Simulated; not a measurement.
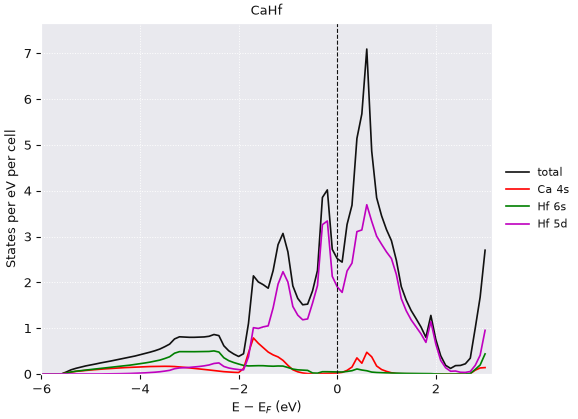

Density of states of CaHf, space group Pm-3m, 2 atoms in the cell. Method: DFT PBE, scalar-relativistic, plane waves, PAW, no spin polarisation, 14×14×14 k mesh, 420 eV cutoff. Energies are counted from the Fermi level. The partial curves are projected on Löwdin-orthogonalised atomic shells.

It is a metal. The density of states at the Fermi level is about 3 per eV and cell (mean within 0.25 eV), or 1.5 per atom. By projected weight, the states within 0.3 eV of the Fermi level are Hf 5d almost alone; the projections cover about 80 % of the total there.

The structure is an invented one, so it need not be a known or stable phase. Spin-orbit coupling is left out, which matters for Hf. The run has no spin polarisation, and a density of states this high at the Fermi level may favour a magnetic state.

Time and hardware: the PBE single point behind this (2 atoms in its input) took 28 s on one thread of Arm Neoverse V1, with a peak memory of 0.41 GiB. The host was shared, so the time is rough. The program was a development build.
